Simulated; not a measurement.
Input file:

```
crystal:
  periodic: [false, false, false]
  atoms:
    - { symbol: Si, position_ang: [0.178032, 0.030878, -0.017595] }
    - { symbol: F, position_ang: [0.340458, -0.105547, 1.58881] }
    - { symbol: H, position_ang: [1.58159, 0.070578, -0.555473] }
    - { symbol: H, position_ang: [-0.504991, 1.310508, -0.395724] }
    - { symbol: H, position_ang: [-0.51227, -1.171431, -0.588879] }
    - { symbol: "N", position_ang: [-2.566714, -0.064572, 1.26438] }
    - { symbol: H, position_ang: [-2.573593, -0.630625, 0.410391] }
    - { symbol: H, position_ang: [-2.423212, 0.913507, 0.993856] }
    - { symbol: H, position_ang: [-1.750399, -0.353295, 1.840433] }
basis:
  gaussian: { orbitals: def2-SVP }
hamiltonian:
  xc: pbe
  dispersion: d4
relax:
  f_tol: 0.03
  max_steps: 50
output:
  orbitals: {}
```

Launched as:

```sh
dft run input.yaml --threads 1 --pin off --max-ram 2048MiB --backend cpu --events-out ev --progress --plain --runs-dir out
```

The fields are those of the run's last geometry, not of the input's.

The calculation used an electronic-structure code, RKS PBE-D4/def2-SVP.

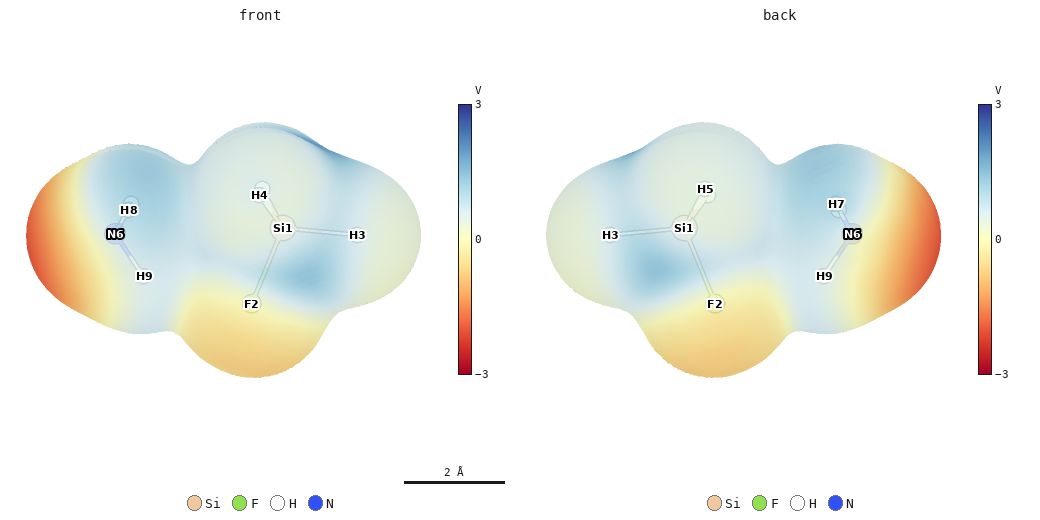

FH₃Si···NH₃. The molecular electrostatic potential painted on the density surface at 0.002 e/bohr³, seen from the front and from behind; the colour scale runs from red (negative) to blue (positive).

> Which sites attract a positive test charge, and which a negative one?

A positive charge is drawn to the negative regions and a negative charge to the positive ones. The most negative region (about −2.0 V) lies over N6, the most positive (about +1.9 V) over Si1. N6 is a likely acceptor of a hydrogen bond.

Time and hardware: the PBE-D4/def2-SVP relaxation behind this (9 atoms in its input) needed 18 s on one thread of Arm Neoverse V1, with a peak memory of 0.13 GiB. The host was shared, so the time is rough. The program was a development build.
